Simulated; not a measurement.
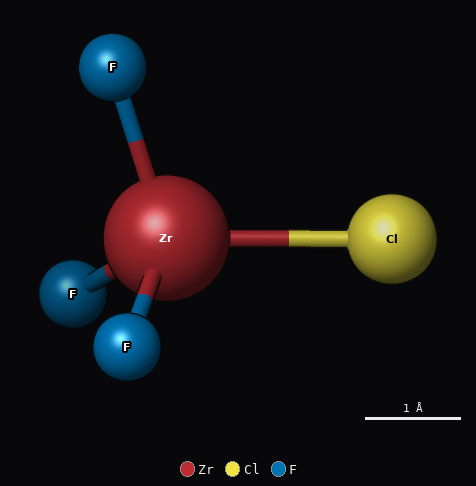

**Figure 1.** The structure as given in the input (ball-and-stick view, seen at a tilt). Sticks mark near contacts. Bond lengths as drawn: Cl–Zr 2.38 Å and F–Zr 1.91 to 1.94 Å.

ZrClF3: molecular dynamics (part 1 of 4)

System: ZrClF3.
Method: RKS BLYP/def2-mTZVP.

It belongs to a series of runs on one base structure; here: dynamics from the last frame of an earlier run.

The program's output
```
Engine: dft, aarch64-unknown-linux-gnu
Functional definition: BLYP
  parameter beta = 0.0042
  parameter a = 0.04918
  parameter b = 0.132
  parameter c = 0.2533
  parameter d = 0.349
  exchange = b88_x(beta = beta)
  correlation = lyp_c(a = a, b = b, c = c, d = d)
979 factors; their error is unknown
mean field evaluation 1: about -21957.0922 eV, gradient 7.6e1 eV
mean field evaluation 2: about -21810.6875 eV, gradient 3.1e2 eV
mean field evaluation 4: about -21965.0536 eV, gradient 1.5e1 eV
mean field evaluation 8: about -21965.4421 eV, gradient 1.3e-1 eV
mean field evaluation 16: about -21965.4337 eV, gradient 2.3e-4 eV
mean field -21965.43373520 eV, -807.2148010629 hartree, gradient 2.9e-5 eV, S^2 0.000000; 0 other end points of the search recorded, 0 dependent functions left out
the calculation of the forces begins
reference -21965.43411976 eV, -807.2148151950 hartree; 28, 28 occupied and 84, 84 virtual orbitals, 979 factors
md step     0: t =     0.00 fs  T =   500.0 K  F+E_penalty+E_count = -21965.43373520 eV  E_kin = 0.193890 eV  conserved = -21965.23984520 eV  (29 SCF iters)
these checks for a lower state are left out or cut short: starts, cluster_reference, orbital_swaps, neighbouring_geometries, increment
979 factors; their error is unknown
mean field -21965.42832596 eV, -807.2146022769 hartree, gradient 4.7e-5 eV, S^2 0.000000; 0 other end points of the search recorded, 0 dependent functions left out
the calculation of the forces begins
reference -21965.42871033 eV, -807.2146164023 hartree; 28, 28 occupied and 84, 84 virtual orbitals, 979 factors
md step     1: t =     1.00 fs  T =   486.1 K  F+E_penalty+E_count = -21965.42832596 eV  E_kin = 0.188494 eV  conserved = -21965.23983205 eV  (29 SCF iters)
[... from here on the SCF iterations and repeated set-up lines of each step are left out, up to the last step ...]
md step     2: t =     2.00 fs  T =   469.2 K  F+E_penalty+E_count = -21965.42176213 eV  E_kin = 0.181948 eV  conserved = -21965.23981391 eV  (29 SCF iters)
md step     3: t =     3.00 fs  T =   450.1 K  F+E_penalty+E_count = -21965.41433804 eV  E_kin = 0.174546 eV  conserved = -21965.23979182 eV  (29 SCF iters)
md step     4: t =     4.00 fs  T =   429.7 K  F+E_penalty+E_count = -21965.40640905 eV  E_kin = 0.166642 eV  conserved = -21965.23976718 eV  (28 SCF iters)
md step     5: t =     5.00 fs  T =   409.1 K  F+E_penalty+E_count = -21965.39836908 eV  E_kin = 0.158627 eV  conserved = -21965.23974177 eV  (28 SCF iters)
md step     6: t =     6.00 fs  T =   389.2 K  F+E_penalty+E_count = -21965.39062230 eV  E_kin = 0.150905 eV  conserved = -21965.23971762 eV  (28 SCF iters)
md step     7: t =     7.00 fs  T =   371.0 K  F+E_penalty+E_count = -21965.38355138 eV  E_kin = 0.143855 eV  conserved = -21965.23969679 eV  (29 SCF iters)
md step     8: t =     8.00 fs  T =   355.4 K  F+E_penalty+E_count = -21965.37748544 eV  E_kin = 0.137804 eV  conserved = -21965.23968112 eV  (29 SCF iters)
md step     9: t =     9.00 fs  T =   343.0 K  F+E_penalty+E_count = -21965.37267148 eV  E_kin = 0.132999 eV  conserved = -21965.23967205 eV  (28 SCF iters)
md step    10: t =    10.00 fs  T =   334.2 K  F+E_penalty+E_count = -21965.36925239 eV  E_kin = 0.129582 eV  conserved = -21965.23967035 eV  (28 SCF iters)
md step    11: t =    11.00 fs  T =   329.0 K  F+E_penalty+E_count = -21965.36725473 eV  E_kin = 0.127579 eV  conserved = -21965.23967609 eV  (29 SCF iters)
md step    12: t =    12.00 fs  T =   327.2 K  F+E_penalty+E_count = -21965.36658762 eV  E_kin = 0.126899 eV  conserved = -21965.23968862 eV  (28 SCF iters)
md step    13: t =    13.00 fs  T =   328.4 K  F+E_penalty+E_count = -21965.36705287 eV  E_kin = 0.127346 eV  conserved = -21965.23970664 eV  (29 SCF iters)
md step    14: t =    14.00 fs  T =   331.7 K  F+E_penalty+E_count = -21965.36836491 eV  E_kin = 0.128637 eV  conserved = -21965.23972838 eV  (29 SCF iters)
md step    15: t =    15.00 fs  T =   336.3 K  F+E_penalty+E_count = -21965.37017804 eV  E_kin = 0.130426 eV  conserved = -21965.23975185 eV  (28 SCF iters)
md step    16: t =    16.00 fs  T =   341.3 K  F+E_penalty+E_count = -21965.37211747 eV  E_kin = 0.132342 eV  conserved = -21965.23977503 eV  (29 SCF iters)
md step    17: t =    17.00 fs  T =   345.6 K  F+E_penalty+E_count = -21965.37381063 eV  E_kin = 0.134014 eV  conserved = -21965.23979622 eV  (29 SCF iters)
md step    18: t =    18.00 fs  T =   348.4 K  F+E_penalty+E_count = -21965.37491530 eV  E_kin = 0.135101 eV  conserved = -21965.23981385 eV  (30 SCF iters)
md step    19: t =    19.00 fs  T =   349.0 K  F+E_penalty+E_count = -21965.37514288 eV  E_kin = 0.135316 eV  conserved = -21965.23982690 eV  (30 SCF iters)
md step    20: t =    20.00 fs  T =   346.7 K  F+E_penalty+E_count = -21965.37427461 eV  E_kin = 0.134440 eV  conserved = -21965.23983487 eV  (31 SCF iters)
md step    21: t =    21.00 fs  T =   341.3 K  F+E_penalty+E_count = -21965.37217074 eV  E_kin = 0.132333 eV  conserved = -21965.23983768 eV  (29 SCF iters)
md step    22: t =    22.00 fs  T =   332.5 K  F+E_penalty+E_count = -21965.36877281 eV  E_kin = 0.128937 eV  conserved = -21965.23983557 eV  (30 SCF iters)
md step    23: t =    23.00 fs  T =   320.5 K  F+E_penalty+E_count = -21965.36410046 eV  E_kin = 0.124271 eV  conserved = -21965.23982907 eV  (30 SCF iters)
md step    24: t =    24.00 fs  T =   305.4 K  F+E_penalty+E_count = -21965.35824349 eV  E_kin = 0.118425 eV  conserved = -21965.23981882 eV  (29 SCF iters)
md step    25: t =    25.00 fs  T =   287.7 K  F+E_penalty+E_count = -21965.35135144 eV  E_kin = 0.111546 eV  conserved = -21965.23980581 eV  (29 SCF iters)
md step    26: t =    26.00 fs  T =   267.8 K  F+E_penalty+E_count = -21965.34362035 eV  E_kin = 0.103830 eV  conserved = -21965.23979082 eV  (29 SCF iters)
md step    27: t =    27.00 fs  T =   246.3 K  F+E_penalty+E_count = -21965.33527983 eV  E_kin = 0.095505 eV  conserved = -21965.23977463 eV  (29 SCF iters)
md step    28: t =    28.00 fs  T =   223.9 K  F+E_penalty+E_count = -21965.32658005 eV  E_kin = 0.086822 eV  conserved = -21965.23975808 eV  (30 SCF iters)
md step    29: t =    29.00 fs  T =   201.2 K  F+E_penalty+E_count = -21965.31777932 eV  E_kin = 0.078038 eV  conserved = -21965.23974179 eV  (29 SCF iters)
md step    30: t =    30.00 fs  T =   179.0 K  F+E_penalty+E_count = -21965.30913342 eV  E_kin = 0.069407 eV  conserved = -21965.23972648 eV  (30 SCF iters)
md step    31: t =    31.00 fs  T =   157.8 K  F+E_penalty+E_count = -21965.30088558 eV  E_kin = 0.061173 eV  conserved = -21965.23971241 eV  (30 SCF iters)
md step    32: t =    32.00 fs  T =   138.1 K  F+E_penalty+E_count = -21965.29325895 eV  E_kin = 0.053559 eV  conserved = -21965.23970009 eV  (30 SCF iters)
md step    33: t =    33.00 fs  T =   120.6 K  F+E_penalty+E_count = -21965.28644940 eV  E_kin = 0.046760 eV  conserved = -21965.23968986 eV  (29 SCF iters)
md step    34: t =    34.00 fs  T =   105.6 K  F+E_penalty+E_count = -21965.28062007 eV  E_kin = 0.040938 eV  conserved = -21965.23968197 eV  (30 SCF iters)
md step    35: t =    35.00 fs  T =    93.4 K  F+E_penalty+E_count = -21965.27589698 eV  E_kin = 0.036220 eV  conserved = -21965.23967662 eV  (30 SCF iters)
md step    36: t =    36.00 fs  T =    84.3 K  F+E_penalty+E_count = -21965.27236569 eV  E_kin = 0.032692 eV  conserved = -21965.23967394 eV  (30 SCF iters)
md step    37: t =    37.00 fs  T =    78.4 K  F+E_penalty+E_count = -21965.27006896 eV  E_kin = 0.030395 eV  conserved = -21965.23967403 eV  (29 SCF iters)
md step    38: t =    38.00 fs  T =    75.6 K  F+E_penalty+E_count = -21965.26900537 eV  E_kin = 0.029328 eV  conserved = -21965.23967691 eV  (29 SCF iters)
md step    39: t =    39.00 fs  T =    75.9 K  F+E_penalty+E_count = -21965.26912886 eV  E_kin = 0.029446 eV  conserved = -21965.23968256 eV  (30 SCF iters)
md step    40: t =    40.00 fs  T =    79.1 K  F+E_penalty+E_count = -21965.27034934 eV  E_kin = 0.030658 eV  conserved = -21965.23969089 eV  (30 SCF iters)
md step    41: t =    41.00 fs  T =    84.7 K  F+E_penalty+E_count = -21965.27253433 eV  E_kin = 0.032833 eV  conserved = -21965.23970173 eV  (31 SCF iters)
md step    42: t =    42.00 fs  T =    92.3 K  F+E_penalty+E_count = -21965.27551201 eV  E_kin = 0.035797 eV  conserved = -21965.23971481 eV  (30 SCF iters)
md step    43: t =    43.00 fs  T =   101.5 K  F+E_penalty+E_count = -21965.27907556 eV  E_kin = 0.039346 eV  conserved = -21965.23972980 eV  (29 SCF iters)
md step    44: t =    44.00 fs  T =   111.5 K  F+E_penalty+E_count = -21965.28298899 eV  E_kin = 0.043243 eV  conserved = -21965.23974612 eV  (29 SCF iters)
md step    45: t =    45.00 fs  T =   121.8 K  F+E_penalty+E_count = -21965.28699542 eV  E_kin = 0.047232 eV  conserved = -21965.23976340 eV  (30 SCF iters)
md step    46: t =    46.00 fs  T =   131.6 K  F+E_penalty+E_count = -21965.29082608 eV  E_kin = 0.051045 eV  conserved = -21965.23978087 eV  (30 SCF iters)
md step    47: t =    47.00 fs  T =   140.3 K  F+E_penalty+E_count = -21965.29421215 eV  E_kin = 0.054415 eV  conserved = -21965.23979762 eV  (30 SCF iters)
md step    48: t =    48.00 fs  T =   147.2 K  F+E_penalty+E_count = -21965.29689824 eV  E_kin = 0.057085 eV  conserved = -21965.23981276 eV  (29 SCF iters)
md step    49: t =    49.00 fs  T =   151.7 K  F+E_penalty+E_count = -21965.29865716 eV  E_kin = 0.058832 eV  conserved = -21965.23982538 eV  (28 SCF iters)
md step    50: t =    50.00 fs  T =   153.4 K  F+E_penalty+E_count = -21965.29930517 eV  E_kin = 0.059471 eV  conserved = -21965.23983430 eV  (29 SCF iters)
md step    51: t =    51.00 fs  T =   151.8 K  F+E_penalty+E_count = -21965.29871803 eV  E_kin = 0.058879 eV  conserved = -21965.23983867 eV  (28 SCF iters)
md step    52: t =    52.00 fs  T =   147.0 K  F+E_penalty+E_count = -21965.29684491 eV  E_kin = 0.057007 eV  conserved = -21965.23983773 eV  (29 SCF iters)
md step    53: t =    53.00 fs  T =   139.0 K  F+E_penalty+E_count = -21965.29371978 eV  E_kin = 0.053889 eV  conserved = -21965.23983099 eV  (29 SCF iters)
md step    54: t =    54.00 fs  T =   128.0 K  F+E_penalty+E_count = -21965.28946837 eV  E_kin = 0.049650 eV  conserved = -21965.23981835 eV  (29 SCF iters)
md step    55: t =    55.00 fs  T =   114.8 K  F+E_penalty+E_count = -21965.28430878 eV  E_kin = 0.044509 eV  conserved = -21965.23980013 eV  (29 SCF iters)
md step    56: t =    56.00 fs  T =   100.0 K  F+E_penalty+E_count = -21965.27854503 eV  E_kin = 0.038768 eV  conserved = -21965.23977732 eV  (29 SCF iters)
md step    57: t =    57.00 fs  T =    84.6 K  F+E_penalty+E_count = -21965.27255179 eV  E_kin = 0.032800 eV  conserved = -21965.23975133 eV  (29 SCF iters)
md step    58: t =    58.00 fs  T =    69.7 K  F+E_penalty+E_count = -21965.26675141 eV  E_kin = 0.027027 eV  conserved = -21965.23972406 eV  (30 SCF iters)
md step    59: t =    59.00 fs  T =    56.4 K  F+E_penalty+E_count = -21965.26158380 eV  E_kin = 0.021886 eV  conserved = -21965.23969769 eV  (29 SCF iters)
md step    60: t =    60.00 fs  T =    45.9 K  F+E_penalty+E_count = -21965.25747189 eV  E_kin = 0.017797 eV  conserved = -21965.23967453 eV  (30 SCF iters)
md step    61: t =    61.00 fs  T =    39.0 K  F+E_penalty+E_count = -21965.25478564 eV  E_kin = 0.015129 eV  conserved = -21965.23965671 eV  (30 SCF iters)
md step    62: t =    62.00 fs  T =    36.5 K  F+E_penalty+E_count = -21965.25380899 eV  E_kin = 0.014163 eV  conserved = -21965.23964593 eV  (29 SCF iters)
md step    63: t =    63.00 fs  T =    38.9 K  F+E_penalty+E_count = -21965.25471341 eV  E_kin = 0.015070 eV  conserved = -21965.23964326 eV  (31 SCF iters)
md step    64: t =    64.00 fs  T =    46.1 K  F+E_penalty+E_count = -21965.25754150 eV  E_kin = 0.017893 eV  conserved = -21965.23964895 eV  (29 SCF iters)
md step    65: t =    65.00 fs  T =    58.1 K  F+E_penalty+E_count = -21965.26220282 eV  E_kin = 0.022540 eV  conserved = -21965.23966246 eV  (30 SCF iters)
md step    66: t =    66.00 fs  T =    74.3 K  F+E_penalty+E_count = -21965.26848239 eV  E_kin = 0.028800 eV  conserved = -21965.23968251 eV  (30 SCF iters)
md step    67: t =    67.00 fs  T =    93.7 K  F+E_penalty+E_count = -21965.27606068 eV  E_kin = 0.036353 eV  conserved = -21965.23970723 eV  (30 SCF iters)
md step    68: t =    68.00 fs  T =   115.6 K  F+E_penalty+E_count = -21965.28454246 eV  E_kin = 0.044808 eV  conserved = -21965.23973444 eV  (30 SCF iters)
md step    69: t =    69.00 fs  T =   138.6 K  F+E_penalty+E_count = -21965.29349088 eV  E_kin = 0.053729 eV  conserved = -21965.23976189 eV  (29 SCF iters)
md step    70: t =    70.00 fs  T =   161.6 K  F+E_penalty+E_count = -21965.30246278 eV  E_kin = 0.062675 eV  conserved = -21965.23978752 eV  (29 SCF iters)
md step    71: t =    71.00 fs  T =   183.7 K  F+E_penalty+E_count = -21965.31104150 eV  E_kin = 0.071232 eV  conserved = -21965.23980957 eV  (29 SCF iters)
md step    72: t =    72.00 fs  T =   203.8 K  F+E_penalty+E_count = -21965.31886447 eV  E_kin = 0.079038 eV  conserved = -21965.23982681 eV  (28 SCF iters)
md step    73: t =    73.00 fs  T =   221.3 K  F+E_penalty+E_count = -21965.32564334 eV  E_kin = 0.085805 eV  conserved = -21965.23983846 eV  (29 SCF iters)
md step    74: t =    74.00 fs  T =   235.5 K  F+E_penalty+E_count = -21965.33117649 eV  E_kin = 0.091332 eV  conserved = -21965.23984431 eV  (28 SCF iters)
md step    75: t =    75.00 fs  T =   246.3 K  F+E_penalty+E_count = -21965.33535347 eV  E_kin = 0.095509 eV  conserved = -21965.23984456 eV  (29 SCF iters)
md step    76: t =    76.00 fs  T =   253.5 K  F+E_penalty+E_count = -21965.33815283 eV  E_kin = 0.098313 eV  conserved = -21965.23983974 eV  (28 SCF iters)
md step    77: t =    77.00 fs  T =   257.4 K  F+E_penalty+E_count = -21965.33963448 eV  E_kin = 0.099804 eV  conserved = -21965.23983052 eV  (28 SCF iters)
md step    78: t =    78.00 fs  T =   258.2 K  F+E_penalty+E_count = -21965.33992863 eV  E_kin = 0.100111 eV  conserved = -21965.23981797 eV  (29 SCF iters)
md step    79: t =    79.00 fs  T =   256.4 K  F+E_penalty+E_count = -21965.33922154 eV  E_kin = 0.099419 eV  conserved = -21965.23980296 eV  (28 SCF iters)
md step    80: t =    80.00 fs  T =   252.6 K  F+E_penalty+E_count = -21965.33774109 eV  E_kin = 0.097955 eV  conserved = -21965.23978639 eV  (28 SCF iters)
md step    81: t =    81.00 fs  T =   247.5 K  F+E_penalty+E_count = -21965.33574205 eV  E_kin = 0.095973 eV  conserved = -21965.23976919 eV  (28 SCF iters)
md step    82: t =    82.00 fs  T =   241.7 K  F+E_penalty+E_count = -21965.33349192 eV  E_kin = 0.093740 eV  conserved = -21965.23975210 eV  (29 SCF iters)
md step    83: t =    83.00 fs  T =   236.0 K  F+E_penalty+E_count = -21965.33125844 eV  E_kin = 0.091522 eV  conserved = -21965.23973595 eV  (28 SCF iters)
md step    84: t =    84.00 fs  T =   231.0 K  F+E_penalty+E_count = -21965.32929783 eV  E_kin = 0.089577 eV  conserved = -21965.23972108 eV  (29 SCF iters)
md step    85: t =    85.00 fs  T =   227.3 K  F+E_penalty+E_count = -21965.32784596 eV  E_kin = 0.088138 eV  conserved = -21965.23970807 eV  (30 SCF iters)
md step    86: t =    86.00 fs  T =   225.4 K  F+E_penalty+E_count = -21965.32710994 eV  E_kin = 0.087413 eV  conserved = -21965.23969730 eV  (31 SCF iters)
md step    87: t =    87.00 fs  T =   225.8 K  F+E_penalty+E_count = -21965.32726188 eV  E_kin = 0.087573 eV  conserved = -21965.23968906 eV  (31 SCF iters)
md step    88: t =    88.00 fs  T =   228.9 K  F+E_penalty+E_count = -21965.32843390 eV  E_kin = 0.088750 eV  conserved = -21965.23968355 eV  (30 SCF iters)
md step    89: t =    89.00 fs  T =   234.8 K  F+E_penalty+E_count = -21965.33071455 eV  E_kin = 0.091034 eV  conserved = -21965.23968092 eV  (31 SCF iters)
md step    90: t =    90.00 fs  T =   243.6 K  F+E_penalty+E_count = -21965.33414634 eV  E_kin = 0.094465 eV  conserved = -21965.23968123 eV  (30 SCF iters)
md step    91: t =    91.00 fs  T =   255.4 K  F+E_penalty+E_count = -21965.33872446 eV  E_kin = 0.099040 eV  conserved = -21965.23968451 eV  (31 SCF iters)
md step    92: t =    92.00 fs  T =   270.0 K  F+E_penalty+E_count = -21965.34439660 eV  E_kin = 0.104706 eV  conserved = -21965.23969068 eV  (31 SCF iters)
md step    93: t =    93.00 fs  T =   287.2 K  F+E_penalty+E_count = -21965.35106389 eV  E_kin = 0.111364 eV  conserved = -21965.23969964 eV  (31 SCF iters)
md step    94: t =    94.00 fs  T =   306.5 K  F+E_penalty+E_count = -21965.35858303 eV  E_kin = 0.118872 eV  conserved = -21965.23971119 eV  (31 SCF iters)
md step    95: t =    95.00 fs  T =   327.6 K  F+E_penalty+E_count = -21965.36676962 eV  E_kin = 0.127045 eV  conserved = -21965.23972499 eV  (31 SCF iters)
md step    96: t =    96.00 fs  T =   349.8 K  F+E_penalty+E_count = -21965.37540316 eV  E_kin = 0.135662 eV  conserved = -21965.23974073 eV  (29 SCF iters)
md step    97: t =    97.00 fs  T =   372.6 K  F+E_penalty+E_count = -21965.38423312 eV  E_kin = 0.144475 eV  conserved = -21965.23975779 eV  (30 SCF iters)
md step    98: t =    98.00 fs  T =   395.1 K  F+E_penalty+E_count = -21965.39298756 eV  E_kin = 0.153212 eV  conserved = -21965.23977580 eV  (29 SCF iters)
md step    99: t =    99.00 fs  T =   416.7 K  F+E_penalty+E_count = -21965.40138221 eV  E_kin = 0.161588 eV  conserved = -21965.23979390 eV  (30 SCF iters)
these checks for a lower state are left out or cut short: starts, cluster_reference, orbital_swaps, neighbouring_geometries, increment
979 factors; their error is unknown
mean field -21965.40913270 eV, -807.2138969378 hartree, gradient 4.3e-5 eV, S^2 0.000000; 0 other end points of the search recorded, 0 dependent functions left out
the calculation of the forces begins
reference -21965.40951960 eV, -807.2139111559 hartree; 28, 28 occupied and 84, 84 virtual orbitals, 979 factors
979 factors; their error is unknown
mean field evaluation 608: about -21965.4091 eV, gradient 1.7e-2 eV
mean field -21965.40913270 eV, -807.2138969378 hartree, gradient 4.3e-5 eV, S^2 0.000000; 1 other end points of the search recorded, 0 dependent functions left out
the calculation of the forces begins
reference -21965.40951960 eV, -807.2139111559 hartree; 28, 28 occupied and 84, 84 virtual orbitals, 979 factors
md step   100: t =   100.00 fs  T =   436.6 K  F+E_penalty+E_count = -21965.40913270 eV  E_kin = 0.169321 eV  conserved = -21965.23981138 eV  (31 SCF iters)
```

The BLYP/def2-mTZVP dynamics run behind this (5 atoms in its input) took 3.9 min on 2 threads of Arm Neoverse V1, with a peak memory of 0.15 GiB. The command was `dft run input.yaml --threads 2 --pin off --max-ram 3072MiB --backend cpu --events-out ev --progress --plain --runs-dir out`. The host was shared, and the program was a development build.
